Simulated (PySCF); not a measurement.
# NMR shielding calculation of C2H10NPSi2

System: C2H10NPSi2, SMILES C=C[Si@@H](N)P[SiH3].
Method: GIAO PBE0/pcSseg-1 NMR shielding, non-relativistic, IEF-PCM tetrahydrofuran (PySCF 2.14.0).

The geometry comes from this level: GFN2-xTB. Figures and captions count atoms from 1; the log counts them from 0 in places.

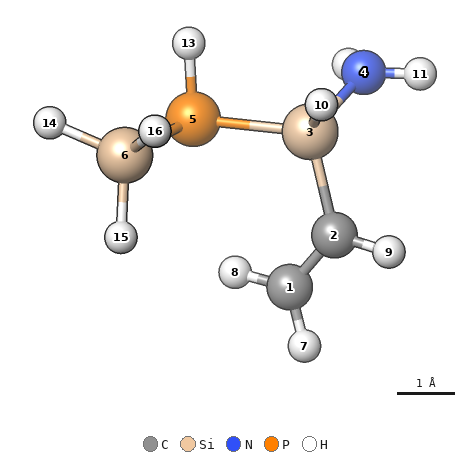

The structure as given in the input (ball-and-stick view, seen at an oblique angle; atoms are numbered from 1 in the order of the input).

**Input**
```
{"job": {"kind": "nmr", "xc": "PBE0", "basis": "pcSseg-1", "solvent": "tetrahydrofuran", "pop": false}, "charge": 0, "multiplicity": 1}
C      1.842097     0.299161    -1.541554
C      1.550506    -0.755114    -0.798547
Si     0.198116    -0.773185     0.525153
N      0.729714    -0.936739     2.158981
P     -0.807173     1.230238     0.466710
Si    -2.144218     0.997219    -1.292082
H      2.624319     0.301541    -2.285971
H      1.294298     1.224561    -1.427988
H      2.122809    -1.665148    -0.934797
H     -0.680127    -1.931346     0.295920
H      1.334596    -1.702285     2.408116
H      0.992405    -0.106485     2.666471
H     -1.763005     0.897330     1.401656
H     -3.213657     1.984784    -1.144394
H     -1.349457     1.280526    -2.486113
H     -2.738820    -0.336117    -1.420932
```

The first line tells a small driver script what to run in PySCF; the rest is the geometry in Å.

Hardware: 1 CPU thread, shared host.

Launched with:
```bash
OMP_NUM_THREADS=1 python <driver script> task.json out
```

**What the program printed**
```
coarse grid: 14312 points
cycle   1  E = -1056.6613975985  dE =  3.296e-01  |g| = 4.773e-01  |ddm| = 3.569e+00
cycle   2  E = -1056.6407048439  dE =  2.069e-02  |g| = 5.736e-01  |ddm| = 8.619e-01
cycle   3  E = -1056.7134790781  dE = -7.277e-02  |g| = 5.853e-02  |ddm| = 4.983e-01
cycle   4  E = -1056.7141267228  dE = -6.476e-04  |g| = 2.468e-02  |ddm| = 7.204e-02
cycle   5  E = -1056.7142777465  dE = -1.510e-04  |g| = 2.893e-03  |ddm| = 2.330e-02
cycle   6  E = -1056.7142796345  dE = -1.888e-06  |g| = 1.174e-03  |ddm| = 4.540e-03
final grid: 122912 points
cycle   7  E = -1056.7452468705  dE = -2.114e-05  |g| = 7.635e-03  |ddm| = 2.275e-02
cycle   8  E = -1056.7452407871  dE =  6.083e-06  |g| = 9.334e-03  |ddm| = 1.397e-02
cycle   9  E = -1056.7452603318  dE = -1.954e-05  |g| = 8.750e-04  |ddm| = 7.460e-03
cycle  10  E = -1056.7452605024  dE = -1.705e-07  |g| = 1.918e-04  |ddm| = 9.215e-04
cycle  11  E = -1056.7452605108  dE = -8.450e-09  |g| = 5.983e-05  |ddm| = 1.890e-04
cycle  12  E = -1056.7452605115  dE = -7.076e-10  |g| = 2.332e-05  |ddm| = 5.638e-05
```

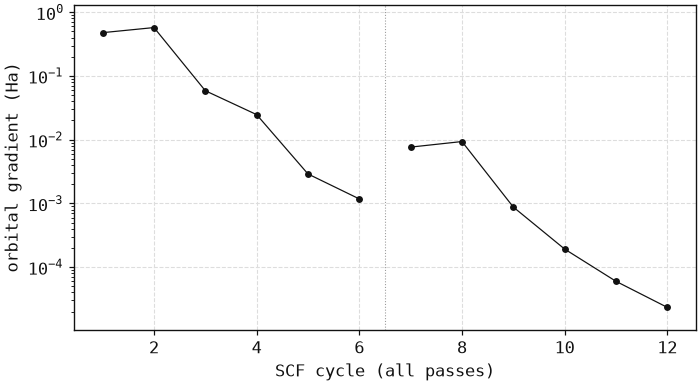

Convergence of the self-consistent field: orbital gradient against the SCF cycle. The dotted line marks the change from a coarse to the final integration grid. The first 6 cycles use a coarse grid, the final grid takes over at cycle 7, and the field converges after 12 cycles in all.

```
converged SCF energy = -1056.7452605115

GIAO shielding tensors (ppm)
atom      isotropic    diamagn.    paramagn.     s11        s22        s33       span
  0 C       44.980     256.348    -211.367    -76.607     44.059    167.488    244.095
  1 C       40.407     264.873    -224.466    -77.973     25.809    173.385    251.358
  2 Si     358.381     881.356    -522.975    333.559    340.424    401.161     67.602
  3 N      247.344     318.528     -71.184    217.238    248.190    276.603     59.365
  4 P      657.216     971.806    -314.589    574.866    649.522    747.260    172.394
  5 Si     430.834     880.388    -449.554    397.862    428.160    466.480     68.618
  6 H       25.228      29.048      -3.820     23.118     24.474     28.091      4.973
  7 H       25.660      34.016      -8.356     22.217     24.303     30.460      8.243
  8 H       25.040      31.095      -6.055     23.169     24.921     27.030      3.861
  9 H       26.385      30.991      -4.606     23.274     24.703     31.178      7.904
 10 H       30.854      29.833       1.022     22.903     25.918     43.742     20.839
 11 H       30.927      31.749      -0.822     23.044     28.910     40.826     17.782
 12 H       31.091      31.995      -0.904     24.474     28.096     40.702     16.228
 13 H       27.524      28.818      -1.294     23.681     24.896     33.996     10.314
 14 H       27.846      29.773      -1.927     23.882     26.491     33.165      9.284
 15 H       27.549      29.323      -1.774     23.456     25.850     33.341      9.885
```

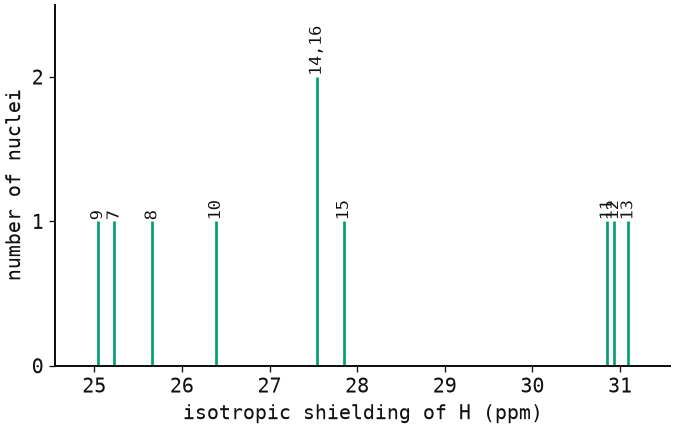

Isotropic shieldings of the hydrogen nuclei in this fixed geometry, labelled by atom number; shielding grows to the right, so chemical shift grows to the left. The least shielded is H9 (25.0 ppm), the most shielded H13 (31.1 ppm).

**Results in brief**

- outcome: converged
- total energy: −1056.745261 hartree
- HOMO: −7.17 eV
- LUMO: −0.43 eV
- dipole moment: 1.64 D
- isotropic shielding, C: 40.4 to 45.0 ppm
- isotropic shielding, Si: 358.4 to 430.8 ppm
- isotropic shielding, N: 247.3 ppm
- isotropic shielding, P: 657.2 ppm
- isotropic shielding, H: 25.0 to 31.1 ppm
- wall time: 39 s
- peak memory: 0.89 GiB

Hardware used: one thread of Arm Neoverse N1. The machine was shared with other jobs.
